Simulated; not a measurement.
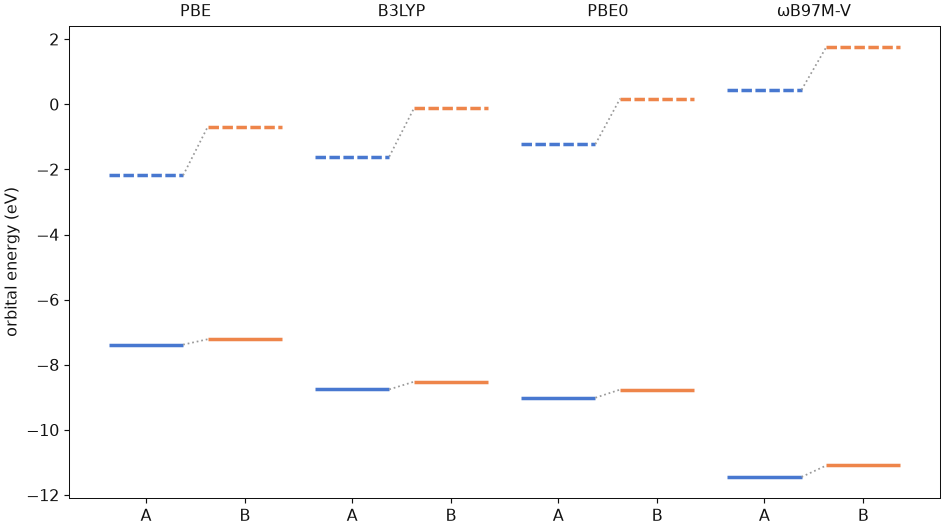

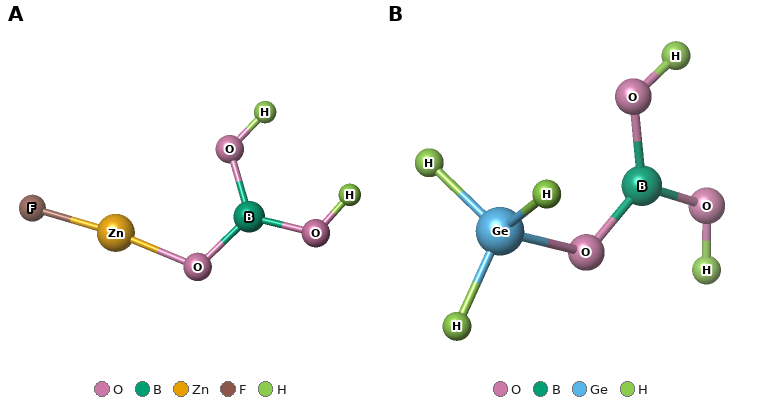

One change: A, ZnBH₂O₃F (SMILES OB(O)[O][Zn][F]), becomes B, BGeH₅O₃ (SMILES OB(O)[O][GeH3]). ZnF (bound through Zn) on O is replaced by GeH₃. HOMO (solid) and LUMO (dashed) computed in def2-TZVPP at PBE0-D4/def2-TZVP geometries, both minima by their frequencies, gas phase. Empty levels above zero depend strongly on the basis.

**What does the change do to HOMO and LUMO?**

PBE: the HOMO rises by 0.17 eV, the LUMO rises by 1.50 eV, and the separation goes from 5.20 to 6.53 eV. B3LYP: the HOMO rises by 0.24 eV, the LUMO rises by 1.49 eV, and the separation goes from 7.15 to 8.40 eV. PBE0: the HOMO rises by 0.25 eV, the LUMO rises by 1.40 eV, and the separation goes from 7.79 to 8.94 eV. ωB97M-V: the HOMO rises by 0.35 eV, the LUMO rises by 1.31 eV, and the separation goes from 11.89 to 12.85 eV.

**Do the functionals agree on the effect?**

They agree on the direction for both levels; the HOMO shift lies between 0.17 and 0.35 eV and the LUMO shift between 1.31 and 1.50 eV, while the separations themselves differ by up to 6.7 eV between functionals.

Known limits of this run: one conformer of each flexible molecule.
